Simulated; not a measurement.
# Layer-resolved density of states of Zr₂CF₂ MXene monolayer

The density of states of Zr₂CF₂ MXene monolayer, projected onto the atoms of each layer (PBE-D3(BJ), 36 × 36 k-points in the plane). Symbols along the top name the layers, the dashed line is the Fermi level. The brightest or darkest 1 % of values share one colour.

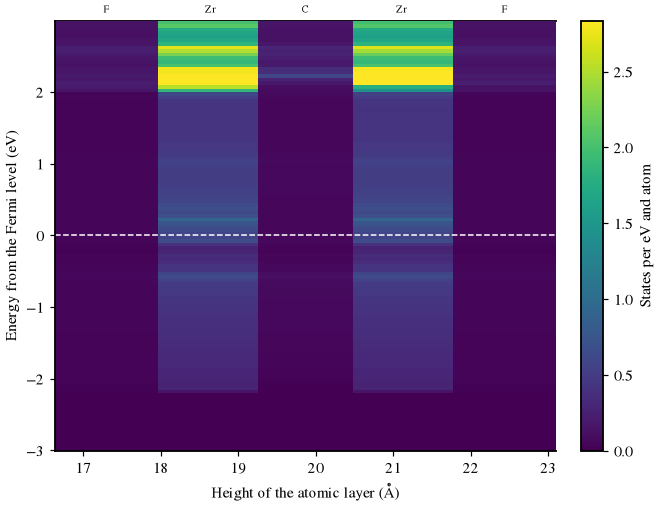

Within 1 eV of the Fermi level the Zr layers at 18.6 and 21.1 Å have the most states, 0.52 per eV and atom, and the F layers at 17.3 and 22.4 Å the fewest, 0.04. The sheet is a model: the run doesn't tell whether it can be made.

Unless a measurement is named, the values are calculated.

The run (SCF, bands and DOS, PBE-D3(BJ), Zr2CF2, 5 atoms, k-mesh 36×36×1, cutoff 420 eV) took 32 s on 4 threads of Intel Xeon Platinum 8488C (Sapphire Rapids), shared host.
